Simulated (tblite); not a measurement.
# Polarizability calculation of CH₈BNSi₂

- system: CH₈BNSi₂, SMILES BN1[SiH2]C[SiH2]1
- method: GFN1-xTB, R-SCC (tblite 0.8.0)

The geometry comes from this level: GFN2-xTB.

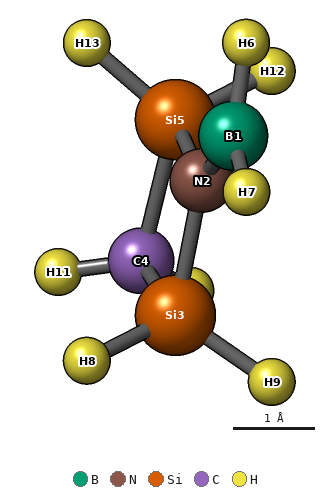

Figure 1. The input geometry (ball-and-stick view, seen at an oblique angle; atoms are numbered from 1 in the order of the input). Bond lengths as drawn: B–H 1.17 Å, B–N 1.39 Å, C–H 1.09 Å, C–Si 1.91 Å, H–Si 1.46 Å and N–Si 1.77 Å.

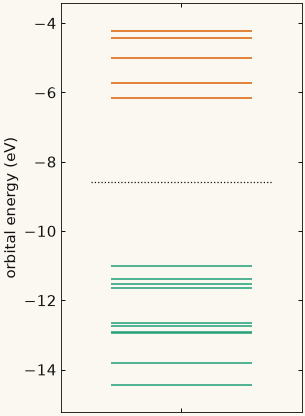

Figure 2. Orbital energies near the frontier; the dotted line parts filled from empty levels, and levels within 0.02 eV of each other stand side by side. Highest filled −11.01 eV, lowest empty −6.15 eV, 4.86 eV apart.

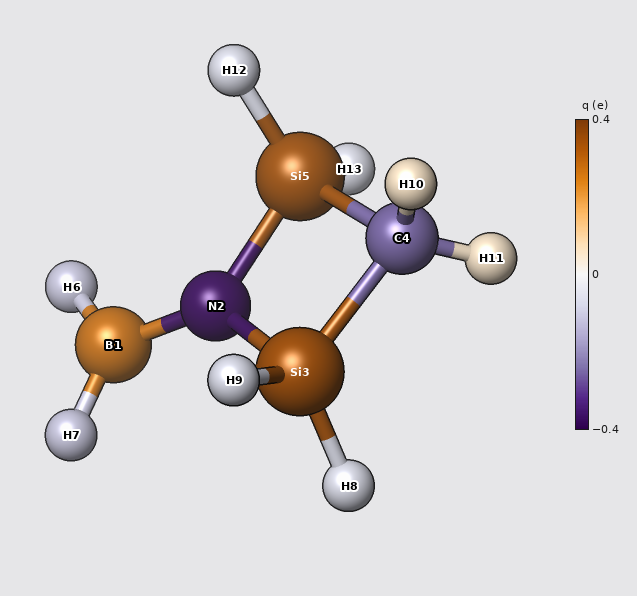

Figure 3. Mulliken charges, as the colour of each atom (ball-and-stick view, seen at an oblique angle; atoms are numbered from 1 in the order of the input). By element: B +0.28, N −0.38, Si +0.35, C −0.25 and H −0.11 to +0.06 e.

These pictures come from the run below.

**Input file (script.py)**
```python
# GFN1-xTB finite-field polarizability
import json
import numpy as np
from tblite.interface import Calculator
from tblite.library import ffi
from tblite.interface import symbols_to_numbers

symbols = list(map(str, np.loadtxt("input.xyz", skiprows=2, usecols=0, dtype=str, ndmin=1)))
numbers = np.array(symbols_to_numbers(symbols))
positions = np.loadtxt("input.xyz", skiprows=2, usecols=(1, 2, 3), ndmin=2) / 0.529177210903

def dipole(field):
    xtb = Calculator("GFN1-xTB", numbers, positions, charge=0, uhf=0)
    xtb.set("verbosity", 0)
    xtb.set("accuracy", 0.01)
    xtb.add("electric-field", ffi.new("double[3]", list(field)))
    return xtb.singlepoint()

F = 0.0005  # field step, atomic units
sp = dipole([0.0, 0.0, 0.0])
alpha = np.array([(dipole(F * v).get('dipole') - dipole(-F * v).get('dipole')) / (2 * F) for v in np.eye(3)])
print(f"E = {sp.get('energy'):.8f} Eh")
print("polarizability tensor (bohr^3)")
for row in alpha:
    print("".join(f"{v:12.4f}" for v in row))
w = np.linalg.eigvalsh((alpha + alpha.T) / 2)
print("principal values", np.round(w, 3), " isotropic %.3f" % w.mean())
out = {k: np.asarray(sp.get(k)).tolist() for k in ("energy", "gradient", "charges", "dipole", "orbital-energies", "orbital-occupations")}
out.update(symbols=symbols, positions=(positions * 0.529177210903).tolist(), alpha=alpha.tolist())
json.dump(out, open("results.json", "w"))
```

**File input.xyz**
```
13

B     -1.394490     1.601330     0.405490
N     -0.493990     0.567590     0.151140
Si    -0.770900    -1.160690    -0.111100
C      1.123120    -1.288580    -0.355820
Si     1.268190     0.588780    -0.012270
H     -0.990680     2.695300     0.545810
H     -2.542640     1.361620     0.473990
H     -1.601210    -1.412450    -1.289040
H     -1.311530    -1.813910     1.081320
H      1.642010    -1.932750     0.347600
H      1.435920    -1.597240    -1.349130
H      1.926700     0.964450     1.239320
H      1.709510     1.426550    -1.127300
```

Run as:
```bash
python script.py
```

**The program's output**
```
E = -14.75408875 Eh
polarizability tensor (bohr^3)
     72.5300     -0.7212     -1.8941
     -0.7212     72.4621      3.1326
     -1.8942      3.1327     55.2425
principal values [54.522 71.81  73.903]  isotropic 66.745
```

**Key numbers**

| quantity | value |
| --- | --- |
| outcome | converged |
| total energy | −14.754089 hartree |
| basis functions | 46 |
| largest force | 1.208 eV/Å |
| HOMO | −11.01 eV |
| LUMO | −6.15 eV |
| dipole moment | 1.97 D |
| hardware | 1 thread of Intel Xeon @ 2.50GHz (Skylake/Cascade Lake), 189 GiB of memory available, shared host |
| wall time | 1.1 s |
| peak memory | 0.067 GiB |

**Remarks**

Settings chosen away from the usual ones: displacement.
